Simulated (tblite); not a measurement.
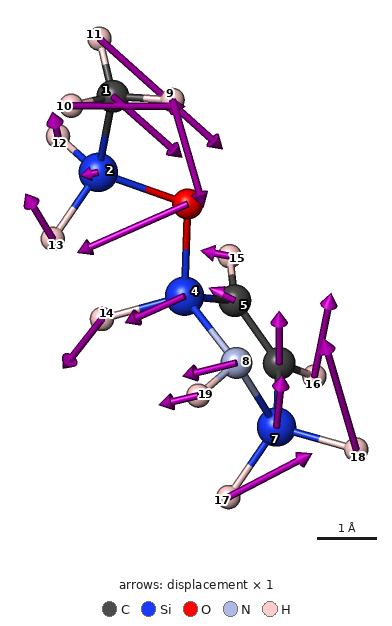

This is a relaxation of C₃H₁₁NOSi₃. The starting structure is drawn; purple arrows show the displacements, at their true length. The two geometries are superimposed by the best rigid fit.

A ball-and-stick model, seen from a free direction.

Level of theory: tblite, GFN2-xTB geometry optimisation, gas phase. 

Q: Describe the change and its energy.

A: An H atom moves most after the best rigid fit: 3.01 Å. By element the largest moves are H 3.01 Å, O 2.12 Å, C 1.71 Å, Si 1.22 Å, N 1.03 Å. Among the contacts that change: O–Si 1.719 → 1.626 Å, N–Si 1.814 → 1.730 Å, O–Si 1.695 → 1.626 Å, C–Si 1.831 → 1.882 Å. Bond angles that change, for instance: Si–O–Si 112.5° → 147.6°, Si–N–Si 100.4° → 117.5°, Si–N–H 108.6° → 121.3°. Among other motions, torsion angles change about O–Si by about 170°, O–Si by about 160°, C–Si by about 45°. The energy falls by 1.052 eV in 180 geometry steps.

The GFN2-xTB geometry optimisation behind this (19 atoms in its input) took 4.3 s of wall time on one thread of Intel Xeon at 2.7 GHz, with a peak memory of 0.18 GiB. The host was shared with other jobs, which can slow a run.
